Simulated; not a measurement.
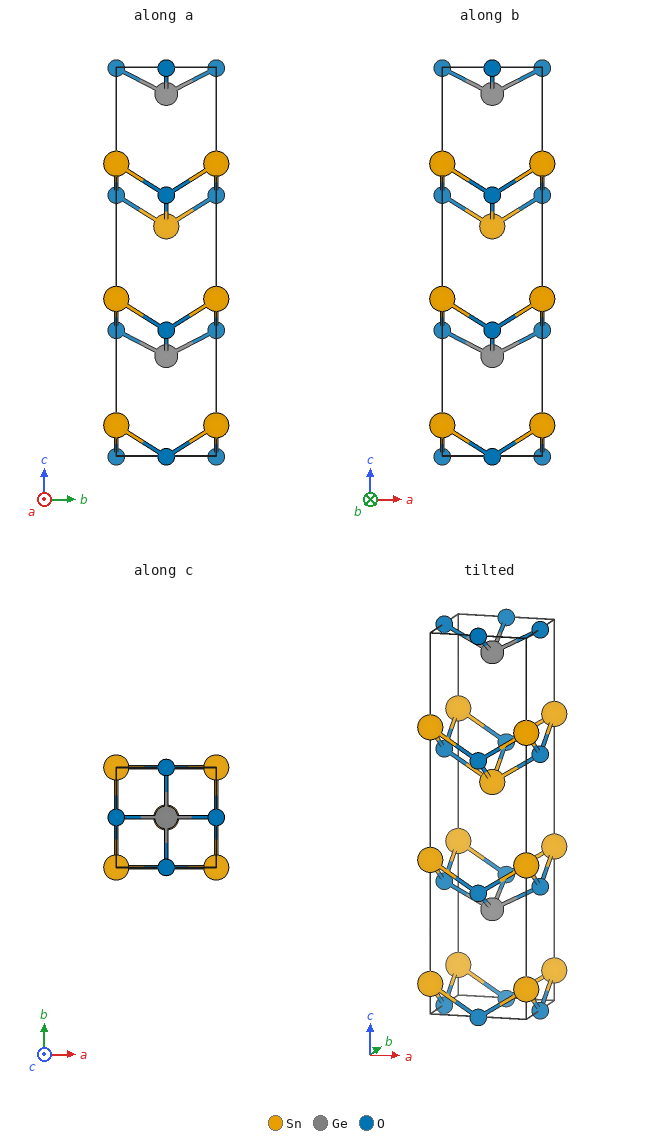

Ball-and-stick drawing of the structure, looking along the a axis, along the b axis, along the c axis and slightly off an axis. The wireframe shows the conventional unit cell.

Lattice parameters: a = 3.7902 Å, b = 3.7902 Å, c = 14.7316 Å, α = 90.000°, β = 90.000°, γ = 90.000°.

### Turn the picture into a CIF with its space group and independent sites, with free fractional coordinates to two decimals.

```cif
data_structure
_symmetry_space_group_name_H-M 'P 4 m m'
_symmetry_Int_Tables_number 99
_cell_length_a 3.7902
_cell_length_b 3.7902
_cell_length_c 14.7316
_cell_angle_alpha 90.000
_cell_angle_beta 90.000
_cell_angle_gamma 90.000
_cell_volume 211.62
loop_
_atom_site_label
_atom_site_type_symbol
_atom_site_symmetry_multiplicity
_atom_site_Wyckoff_symbol
_atom_site_fract_x
_atom_site_fract_y
_atom_site_fract_z
_atom_site_occupancy
Sn1 Sn 1 a 0.00 0.00 0.08 1
Sn2 Sn 1 a 0.00 0.00 0.40 1
Sn3 Sn 1 a 0.00 0.00 0.75 1
Sn4 Sn 1 b 0.50 0.50 0.59 1
Ge1 Ge 1 b 0.50 0.50 0.26 1
Ge2 Ge 1 b 0.50 0.50 0.93 1
O1 O 2 c 0.00 0.50 0.00 1
O2 O 2 c 0.00 0.50 0.32 1
O3 O 2 c 0.00 0.50 0.67 1
```

The cell started as a structure type filled with these elements by a generator (whether the compound takes this form wasn't checked). Earlier steps of the study may have refined or changed the cell and positions. The program was used for an electronic-structure calculation on it.

Timing: the PBE single point behind this (12 atoms in its input) took 8.7 s on one thread of Intel Xeon at 2.7 GHz, with a peak memory of 0.48 GiB. Command: `dft run input.yaml --threads 1 --pin off --max-ram 2560MiB --backend cpu --events-out ev --progress --plain --runs-dir out`. The host was shared, so the time is rough. The program was a development build.
